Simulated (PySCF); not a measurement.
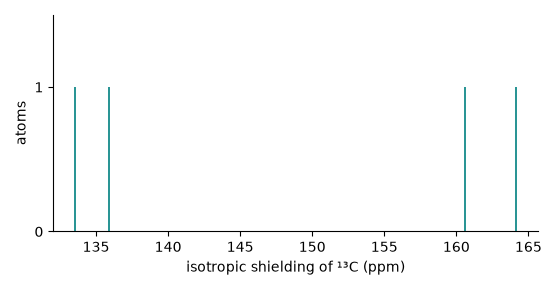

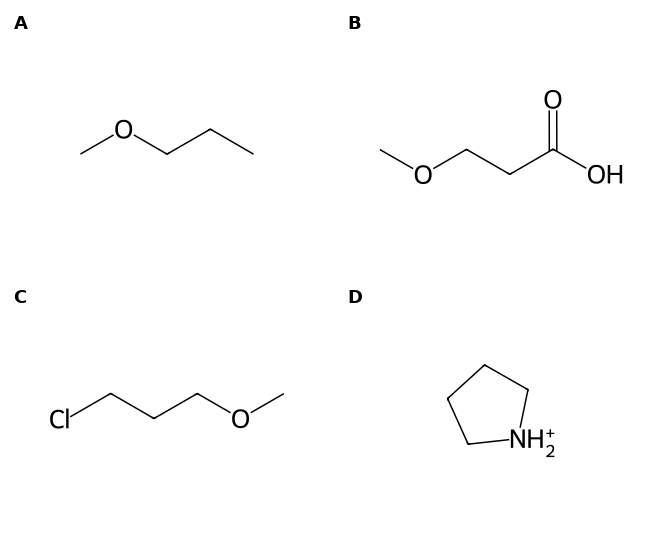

The sticks are computed shieldings of one of the molecules, for one fixed geometry (GFN2-xTB) with near-equal lines merged to their mean. Low shielding means a high chemical shift. Method: GIAO PBE0/pcSseg-1 NMR shielding, non-relativistic, gas phase (PySCF 2.14.0).

### Which molecule gives this pattern?

D, `C1CC[NH2+]C1`. Its 4 C atoms give lines at 133.6, 135.9, 160.6, 164.1 ppm.

Time and hardware: 4 timed runs behind this (PBE0/pcSseg-1 NMR shielding; inputs of 15 atoms) took 11 to 17 s of wall time each, on one thread (processor not recorded).
